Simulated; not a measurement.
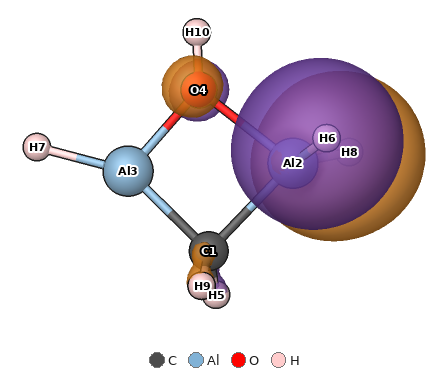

The picture shows: CH6Al2O. The HOMO−1 at ±0.08 Å⁻³ᐟ² (orange and purple are the two phases), seen across its widest extent.

Geometry: PBE0-D3(BJ)/def2-SVP.

Computed with an electronic-structure code, isolated molecule in a Gaussian basis; Kohn-Sham density functional theory, functional PBE0.

| atom | x (Å) | y (Å) | z (Å) |
| --- | --- | --- | --- |
| C | 0.5166 | -0.6030 | 1.5467 |
| Al | 0.5004 | -0.9392 | -0.4471 |
| Al | 0.6056 | 1.2737 | 1.2067 |
| O | 0.5945 | 1.0591 | -0.5695 |
| H | -0.3913 | -0.9313 | 2.0813 |
| H | 1.8615 | -1.4551 | -1.1160 |
| H | 0.6778 | 2.7658 | 1.7319 |
| H | -0.9029 | -1.3262 | -1.1159 |
| H | 1.3890 | -1.0159 | 2.0815 |
| H | 0.6216 | 1.6341 | -1.3395 |

Q: Where does this orbital lie, and at what energy?

A: By Hirshfeld shares it lies mainly on Al2 (about 35 %), H6 (about 30 %) and H8 (about 30 %). Its energy is −7.35 eV.

The run behind this (10 atoms in its input) took 7.2 s of wall time on 2 threads of Arm Neoverse V2. The host was shared with other jobs. The program was a development build.
